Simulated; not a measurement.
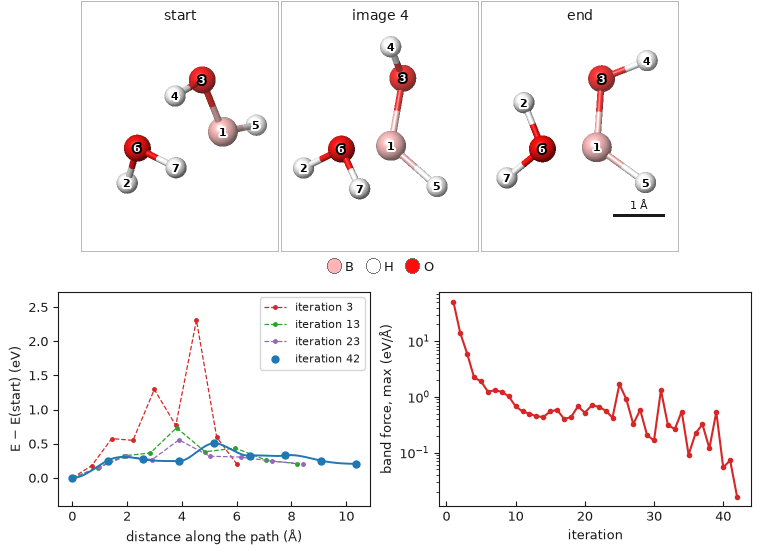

A nudged-elastic-band calculation for BH4O2 (multiplicity 2). Images are numbered from 0 (start) to 8 (end). The plot follows the band through its iterations. Style: ball-and-stick. Shown from a free direction.

The calculation used UKS PBE/def2-SVP. Set-up: 7 movable images; climbing image; force threshold 0.05 eV/Å; iteration limit 60; starting path through a guess of the saddle point.

Question: Judge this run.

Answer: The run is converged, with reservations. The band converged in 42 iterations. The largest component of the band force went from 51 to 0.016 eV/Å. The climbing image converged on the top of the path. Its vibrational analysis gives one imaginary mode (517i cm⁻¹), as a transition state must have. The first iteration put the highest image at 12.69 eV. Forward barrier 0.51 eV, backward barrier 0.30 eV, with image 4 at the top; the reaction energy is +0.21 eV. The profile has 2 maxima (images 2, 4) with a dip at image 3 (+0.25 eV), so the process runs in steps.

The run took 9.1 min on 1 thread of Arm Neoverse V1, with other jobs on the host, peak memory 0.12 GiB.
